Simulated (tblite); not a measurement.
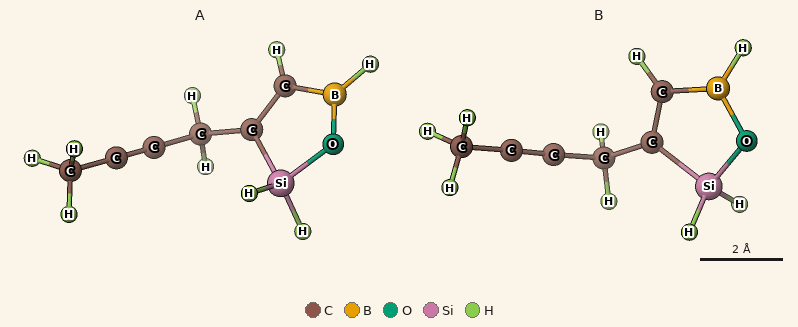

Two geometries of C₆H₉BOSi, drawn at one scale. One is the start of a relaxation, the other its converged end. The picture is a ball-and-stick view, seen at a tilt.

Computed with GFN2-xTB geometry optimisation, gas phase in tblite. 

Question: Which one is relaxed?

Answer: Structure A is the relaxed one. The atom that moves furthest after the best rigid fit is an H atom (1.65 Å). Largest moves by element: H 1.65 Å, Si 0.88 Å, C 0.79 Å, B 0.56 Å, O 0.36 Å. Near-neighbour distances that change, for instance: B–O 1.483 → 1.354 Å, O–Si 1.731 → 1.652 Å, C–Si 1.821 → 1.897 Å, C–H 1.116 → 1.090 Å. Bond angles that change, for instance: B–O–Si 102.4° → 115.3°, C–B–H 118.8° → 128.3°, C–Si–O 99.9° → 92.6°. Among other motions, torsion angles change about C–C by about 60°, B–O by about 20°. The energy falls by 74.1 kJ/mol in 142 geometry steps.

Cost: the GFN2-xTB geometry optimisation behind this (18 atoms in its input) needed 1.1 s on one thread of Arm Neoverse V1, with a peak memory of 0.18 GiB. The host was shared with other jobs, which can slow a run.
